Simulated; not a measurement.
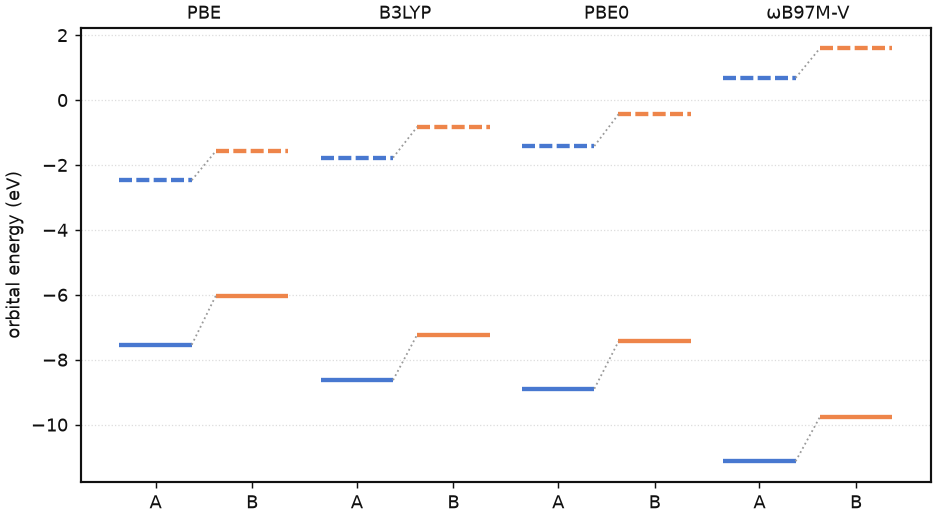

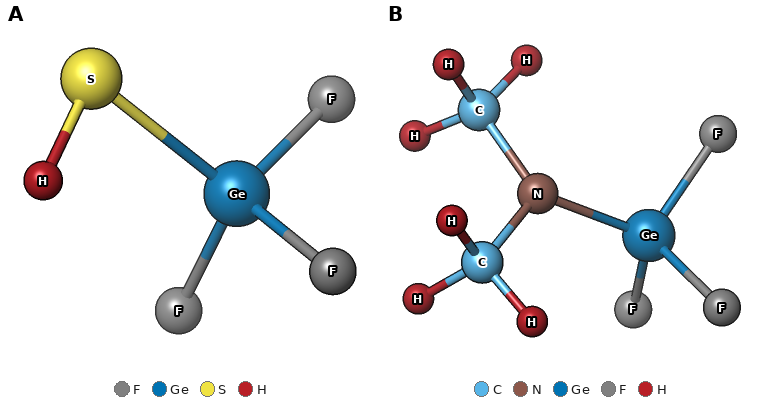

One change: A, GeHSF₃ (SMILES [F][Ge]([F])([F])[SH]), becomes B, C₂H₆F₃GeN (SMILES C[N](C)[Ge]([F])([F])[F]). SH on Ge is replaced by C₂H₆N (bound through N). HOMO (solid) and LUMO (dashed) computed in def2-TZVPP at PBE0-D4/def2-TZVP geometries, both minima by their frequencies, gas phase. Empty levels above zero depend strongly on the basis.

Question: What does the change do to HOMO and LUMO?

Answer: PBE: the HOMO rises by 1.52 eV, the LUMO rises by 0.90 eV, and the separation goes from 5.07 to 4.45 eV. B3LYP: the HOMO rises by 1.40 eV, the LUMO rises by 0.95 eV, and the separation goes from 6.85 to 6.40 eV. PBE0: the HOMO rises by 1.46 eV, the LUMO rises by 0.98 eV, and the separation goes from 7.48 to 7.00 eV. ωB97M-V: the HOMO rises by 1.36 eV, the LUMO rises by 0.91 eV, and the separation goes from 11.81 to 11.36 eV.

Question: Do the functionals agree on the effect?

Answer: They agree on the direction for both levels; the HOMO shift lies between 1.36 and 1.52 eV and the LUMO shift between 0.90 and 0.98 eV, while the separations themselves differ by up to 6.9 eV between functionals.
